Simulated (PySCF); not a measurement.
**NiS2 (quintet) at other levels of theory**

Starting from one script, swap the method and compare what comes out for NiS2 (quintet).

Program: PySCF 2.14.0. Level of theory: method and basis as typed in the scripts. These are calculated values, not measurements.

1 further run of the same task is left out (it didn't finish).

## 1. The system as given

NiS2 (quintet): 3 atoms, charge 0, spin multiplicity 5.

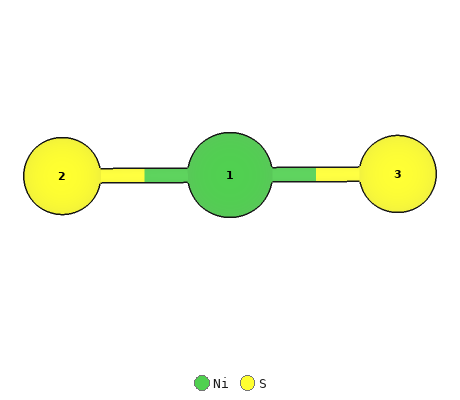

As it starts; nickel green, sulfur yellow; atoms are numbered from 1 in the order of the file.

## 2. The run that the others are compared with

Input file input.py:

```python
from pyscf import gto, scf

mol = gto.M(
    atom='Ni 0 0 0; S 2.1062 0 0; S -2.1062 0 0',
    basis='6-31g',
    charge=0,
    spin=4,
    verbose=4,
)
mf = scf.UHF(mol)
mf = mf.density_fit(auxbasis='def2-universal-jkfit')
mf = mf.newton()
mf.kernel()
mf.dip_moment()
print('orbital energies (hartree):', [e[max(0, n-3):n+3].round(4) for e, n in zip(mf.mo_energy, mol.nelec)])
```

Launch:

```bash
> OMP_NUM_THREADS=1 python input.py
```

Standard output:

```text
PySCF version 2.14.0

[INPUT] verbose = 4
[INPUT] num. atoms = 3
[INPUT] num. electrons = 60
[INPUT] charge = 0
[INPUT] spin (= nelec alpha-beta = 2S) = 4
[INPUT] symmetry False subgroup None
[INPUT] Mole.unit = angstrom
[INPUT] Symbol           X                Y                Z      unit          X                Y                Z       unit  Magmom
[INPUT]  1 Ni     0.000000000000   0.000000000000   0.000000000000 AA    0.000000000000   0.000000000000   0.000000000000 Bohr   0.0
[INPUT]  2 S      2.106200000000   0.000000000000   0.000000000000 AA    3.980141163559   0.000000000000   0.000000000000 Bohr   0.0
[INPUT]  3 S     -2.106200000000   0.000000000000   0.000000000000 AA   -3.980141163559   0.000000000000   0.000000000000 Bohr   0.0

nuclear repulsion = 257.277306989878
number of shells = 25
number of NR pGTOs = 182
number of NR cGTOs = 53
basis = 6-31g
ecp = {}

******** <class 'pyscf.soscf.newton_ah.SecondOrderDFUHF'> ********
method = SecondOrderDFUHF
initial guess = minao
damping factor = 0
level_shift factor = 0
DIIS = <class 'pyscf.scf.diis.CDIIS'>
diis_start_cycle = 1
diis_space = 8
diis_damp = 0
SCF conv_tol = 1e-09
SCF conv_tol_grad = None
SCF max_cycles = 50
direct_scf = False
number electrons alpha = 32  beta = 28
******** <class 'pyscf.df.df_jk.DFUHF'> Newton solver flags ********
SCF tol = 1e-09
conv_tol_grad = None
max. SCF cycles = 50
direct_scf = False
max_cycle_inner = 12
max_stepsize = 0.05
ah_start_tol = 1e+09
ah_level_shift = 0
ah_conv_tol = 1e-12
ah_lindep = 1e-14
ah_start_cycle = 1
ah_max_cycle = 40
ah_grad_trust_region = 2.5
kf_interval = 4
kf_trust_region = 5
canonicalization = True
Set conv_tol_grad to 3.16228e-05
******** <class 'pyscf.df.df.DF'> ********
auxbasis = def2-universal-jkfit

[... the frontier-level lines of each cycle are left out ...]

Initial guess E= -2284.32073490787  |g|= 4.99305
macro= 0  E= -2295.45150689764  delta_E= -11.1308  |g|= 4.02677  3 KF 15 JK
macro= 1  E= -2299.52478432014  delta_E= -4.07328  |g|= 1.14274  3 KF 15 JK
macro= 2  E= -2300.17366332546  delta_E= -0.648879  |g|= 0.33813  3 KF 11 JK
macro= 3  E= -2300.44252946337  delta_E= -0.268866  |g|= 0.184514  3 KF 18 JK
macro= 4  E= -2300.71723622811  delta_E= -0.274707  |g|= 0.275254  3 KF 17 JK
macro= 5  E= -2301.1888583862  delta_E= -0.471622  |g|= 0.363693  3 KF 17 JK
macro= 6  E= -2301.52748998083  delta_E= -0.338632  |g|= 0.132566  3 KF 19 JK
macro= 7  E= -2301.55464583401  delta_E= -0.0271559  |g|= 0.0300136  3 KF 14 JK
macro= 8  E= -2301.59452694195  delta_E= -0.0398811  |g|= 0.053846  3 KF 20 JK
macro= 9  E= -2301.62233472488  delta_E= -0.0278078  |g|= 0.0509044  3 KF 20 JK
macro= 10  E= -2301.62524542883  delta_E= -0.0029107  |g|= 0.000805925  3 KF 19 JK
macro= 11  E= -2301.6252530628  delta_E= -7.63397e-06  |g|= 2.2944e-05  4 KF 33 JK
macro= 12  E= -2301.6252530628  delta_E= -3.63798e-12  |g|= 8.1743e-06  1 KF 2 JK
Canonicalize SCF orbitals
macro X = 13  E=-2301.6252530628  |g|= 8.1743e-06  total 39 KF 234 JK
converged SCF energy = -2301.6252530628  <S^2> = 6.0097091  2S+1 = 5.0038821
Dipole moment(X, Y, Z, Debye):  0.00001,  0.00002, -0.00005
orbital energies (hartree): [array([-0.4194, -0.3969, -0.3969,  0.0482,  0.0637,  0.0637]), array([-0.398 , -0.3668, -0.3668, -0.0218, -0.0218,  0.0135])]
```

Wall time 25 s (1 thread of Arm Neoverse N1, shared host); peak memory 0.13 GiB.

In short: E(SCF) = -2301.625253 Eh, 13 macro-iterations, ⟨S²⟩ = 6.010, μ = 0.00 D.

No search for the lowest state was made; open d or f shells can end in a higher solution. The quintet is typed in the script; nothing here shows that it is the ground state.

(Part 1 of 3 ends here.)
